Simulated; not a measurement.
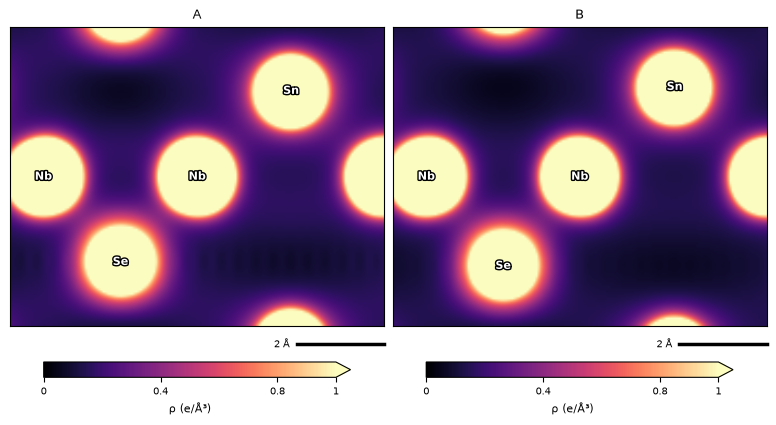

Nb2SnSe. The valence electron density of two cells that differ in size and shape, on the (110) plane of each (indices in the axes of the calculation cell), at one length scale and on one colour scale; one has 19.3 and the other 21.2 Å³ an atom.

Method: DFT PBE, scalar-relativistic, plane waves, PAW.

The density is the valence pseudo-density of a PAW calculation; it isn't the true density close to the nuclei.

The larger cell:

```
CELL_PARAMETERS angstrom
3.53651 0.00000 0.00000
-1.76826 3.06271 0.00000
0.00000 0.00000 7.83748
ATOMIC_POSITIONS crystal
Nb 0.33333 0.66667 0.72333
Nb 0.33333 0.66667 0.27667
Sn 0.66667 0.33333 0.00000
Se 0.00000 0.00000 0.50000
```

The smaller cell: a = 3.380 Å, b = 3.380 Å, c = 7.798 Å, α = 90.00°, β = 90.00°, γ = 120.00°.

### Which panel shows the smaller cell, and what does the compression change?

Panel A is the smaller cell, by 9 % in volume. From the larger cell to the smaller, the shortest Nb–Sn contact goes from 2.98 to 2.90 Å, and the density at its midpoint from 0.25 to 0.28 e/Å³; Nb–Se goes from 2.69 to 2.62 Å, and the density at its midpoint from 0.36 to 0.4 e/Å³; the pressure goes from −10 to 0.0 GPa.

Wall-clock times with 4 atoms in the input: PBE fixed-volume relaxation, 2.3 min; PBE single point, 2.4 min. They ran on one thread of Intel Xeon at 2.5 GHz (Skylake/Cascade Lake). The times give a sense of scale, and aren't a controlled comparison. The hosts were shared, so the times are rough. The program was a development build.
